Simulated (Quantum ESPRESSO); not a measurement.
# Dipole at the next field: honeycomb MgO, 1 layer

**Set-up.** Quantum ESPRESSO 7.5, LDA, GBRV ultrasoft; sawtooth field along the normal with dipole correction, ions clamped, threshold 1e-9 Ry; cell area 9.431 Å².

```
field (V/Å)  dipole (e Å a cell)
          0              0.00000
        0.1              0.01233
        0.2              0.02471
```

To predict: What is the dipole at 0.3 V/Å, and what electrostatic thickness 4πα/A follows from the rows?

**Worked estimate.** The slope is (0.02471 − (0.00000))/0.2 = 0.1235 e Å²/V, so 4πα/A = 180.95 × 0.1235/9.431 = 2.37 Å. Linear response gives p = 0.00000 + 0.1235 × (0.3) = 0.03706 e Å; a parabola through the three rows gives 0.03714.

**The withheld run.** p = 0.03710 e Å. The line misses by 0.1 % of the induced dipole and the parabola by 0.1 %. The response is linear over this range.

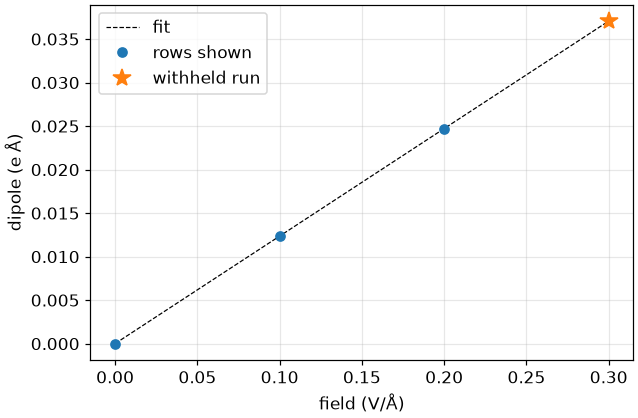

The rows shown, the fit and the withheld run.

**Limits.** Electrons alone respond; local and semilocal functionals tend to overscreen.

Measured cost of this study's runs, whether or not they are used above (Quantum ESPRESSO's pw.x, SCF, LDA, MgO, 2 atoms, k-mesh 12×12×1, cutoff 40 Ry): 4 runs, 20 to 27 s each, on 2 MPI ranks of Arm Neoverse V2, shared host.

[Logs are printed without paths, hosts, clocks, repeated set-up lines and the standing remarks that a program may print on its own settings, such as how far it seeks lower states.]
